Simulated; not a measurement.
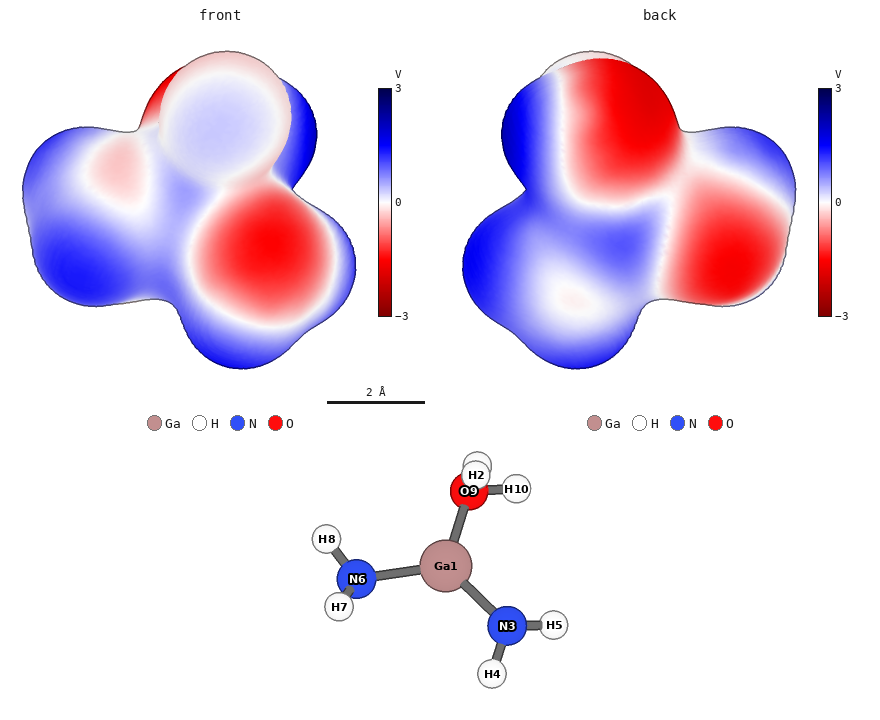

Figure 1: GaH5N2O···H2. The electrostatic potential painted on the density surface at 0.002 e/bohr³, seen from the front and from behind; the colour scale runs from red (negative) to blue (positive). The bare structure is drawn below in the same view.

Not at a stationary point (largest force 2.0 eV/Å).

Theory: RKS PBE/def2-SVP.

```yaml
atoms:
  - { symbol: Ga, position_ang: [0.0214, 0.6856, -0.4202] }
  - { symbol: H, position_ang: [-0.0737, -0.1392, 2.2267] }
  - { symbol: N, position_ang: [1.6194, -0.1788, -0.7207] }
  - { symbol: H, position_ang: [1.6853, -0.7405, -1.5745] }
  - { symbol: H, position_ang: [2.4838, 0.3584, -0.6102] }
  - { symbol: N, position_ang: [-1.5643, 0.1034, -1.1297] }
  - { symbol: H, position_ang: [-1.6873, -0.8923, -1.3279] }
  - { symbol: H, position_ang: [-2.4256, 0.4880, -0.7323] }
  - { symbol: O, position_ang: [-0.0919, 2.1950, 0.5561] }
  - { symbol: H, position_ang: [0.7785, 2.5489, 0.8116] }
  - { symbol: H, position_ang: [-0.1123, 0.5622, 2.0523] }
```

Question: Describe the electrostatic potential map.

Answer: The most negative region (about −1.8 V, or −42 kcal/mol for a unit charge) lies over O9, the most positive (about +2.0 V, or +46 kcal/mol for a unit charge) over H10. O9 is a likely acceptor of a hydrogen bond.

Time and hardware: the PBE/def2-SVP relaxation behind this (11 atoms in its input) took 15 s (wall time) on 4 threads of Arm Neoverse V1, with a peak memory of 0.16 GiB. The command was `dft run input.yaml --threads 4 --pin off --max-ram 5120MiB --backend cpu --events-out ev --progress --plain --runs-dir out`. The host was shared, so the time is rough. The program was a development build.
